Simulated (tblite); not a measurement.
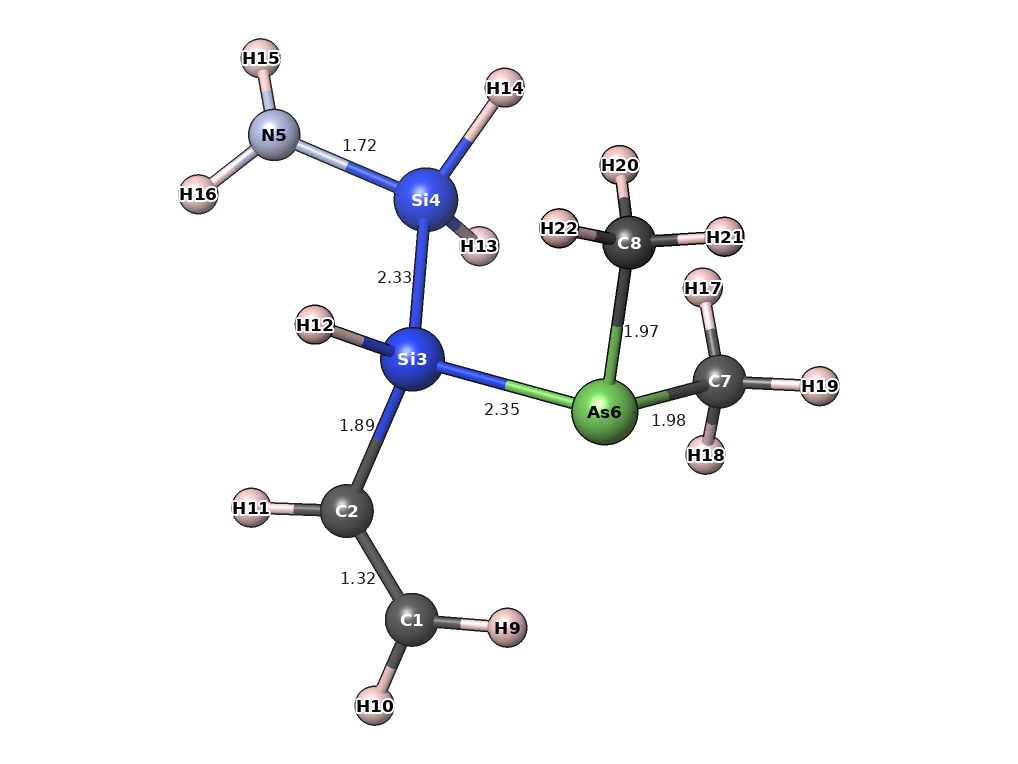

The numbers beside the sticks are distances in Å. Sticks don't show bond order. Computed geometry: GFN2-xTB optimisation. A GFN2-xTB frequency run at this geometry shows a minimum.

Assign a bond order to each marked bond.

Answer. C1–C2 double; C2–Si3 single; Si3–Si4 single; Si3–As6 single; Si4–N5 single; As6–C7 single; As6–C8 single.

Give the structure as SMILES.

Answer. C=C[Si@H]([SiH2]N)[As](C)C

Run time: the GFN2-xTB harmonic vibrations run behind this (22 atoms in its input) took 2.3 s (wall time) on one thread of Arm Neoverse N1, with a peak memory of 0.19 GiB. The host was shared with other jobs, which can slow a run.
